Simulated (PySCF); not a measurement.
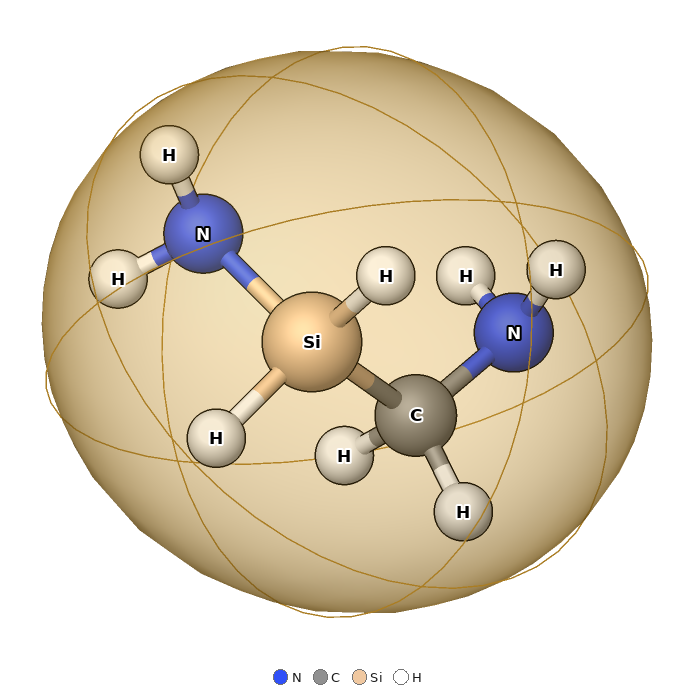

The ellipsoid shows the static dipole polarisability: its half-axes are proportional to the principal values. Geometry: a frame of a GFN2-xTB molecular-dynamics simulation, not a minimum. Method: PBE0/def2-SVPD (PySCF 2.14.0).

**Give the principal values, the mean and the anisotropy.**

Principal values 54.1, 57.1, 66.0 bohr³; mean 59.0 bohr³ (8.75 Å³); anisotropy 10.7 bohr³, so the longest axis is 1.22 times the shortest.

Cost: the TDDFT PBE0/def2-SVPD run behind this (12 atoms in its input) took 20 s of wall time on one thread of Intel Xeon at 2.5 GHz, with a peak memory of 0.62 GiB. The host was shared, so the time is rough.
